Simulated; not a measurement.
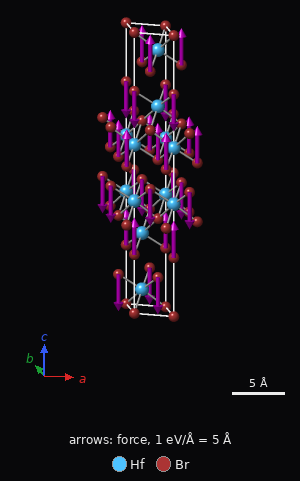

Starting geometry of crystalline Hf₂Br₃ (built on the tetradymite_166 type) (coarse preliminary run) with the computed forces as purple arrows. The picture is a ball-and-stick view of the conventional cell (3 times the calculation's cell), seen slightly off an axis. Lengths and directions refer to the drawn axes.

Case: tetradymite type (R-3m, No. 166).

Theory: DFT PBE, scalar-relativistic, plane waves, PAW. Settings: plane-wave cutoff 420 eV; k-point mesh 6 × 6 × 6; occupations gaussian; smearing width 0.1 eV; no spin polarisation; cell and atoms relaxed; force threshold 0.04 eV/Å; at most 70 steps.

**Is this structure relaxed? If not, where do the atoms go?**

It isn't relaxed: the largest force vector, on Br atoms, is 0.74 eV/Å. The final displacements follow the starting forces only in part (cosine between the two patterns 0.79). The largest moves relative to the cell, 0.51 Å, are those of Br atoms. Largest moves by element: Br 0.51 Å, Hf 0.25 Å. The drawn cell changes as follows: a = b 4.015 → 3.355 Å (−16.4 %), c 27.917 → 38.582 Å (+38.2 %); the volume changes by −3.5 %. Among the contacts that change: Br–Br 3.331 → 4.732 Å, Hf–Hf 4.015 → 3.355 Å, Br–Br 4.015 → 3.355 Å, Br–Hf 2.814 → 2.747 Å. Among the angles between lasting bonds that change: Hf–Br–Hf 85.0° → 67.4°, Br–Hf–Br 85.0° → 67.4°, Hf–Br–Hf 95.0° → 112.6°. The space group stays R-3m (No. 166). After 12 accepted moves (15 points after the start) the energy has fallen by 630 meV per atom. Largest force component: 0.74 eV/Å at the start, 0.004 eV/Å at the end. Pressure: −5.88 GPa at the start and 0.04 GPa at the end. The line search rejected the trial step at point 7 of the run, counted from 0. At 2 points the geometry stayed and the basis and grid were re-selected for the new cell (energy shift of 11.7 meV per atom at most each time).

Limits of the set-up: an odd number of electrons was run without spin polarisation, which fails if the electron would localise.

The PBE cell relaxation behind this (5 atoms in its input) took 3.2 min (wall time) on one thread of Arm Neoverse V2, with a peak memory of 0.46 GiB. Command: `dft run input.yaml --threads 1 --pin off --max-ram 2560MiB --backend cpu --events-out ev --progress --plain --runs-dir out`. The host was shared, and the program was a development build.
